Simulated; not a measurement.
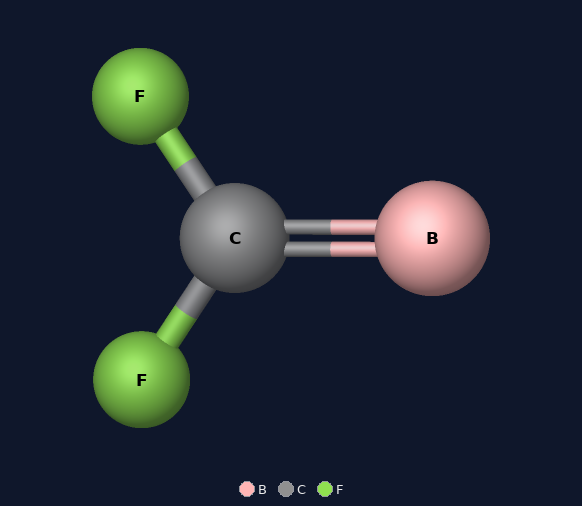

Charge 0, doublet. The geometry was computed by an optimisation with PBE0-D4/def2-TZVP. No frequency run is at hand to confirm it as a minimum. Level of theory: UKS PBE0-D4/def2-TZVPP.

Predict the main results.

The species is CBF₂ (`[B]=C(F)F`).
- HOMO energy (Kohn–Sham orbital): −6.98 eV
- ⟨S²⟩ of the determinant: 1.054

The determinant isn't a pure spin state (⟨S²⟩ up to 1.05).

Time and hardware: the PBE0-D4/def2-TZVPP run behind this (4 atoms in its input) took 8.5 s of wall time on 2 threads of Arm Neoverse V2. The host was shared, so the time is rough. The program was a development build.
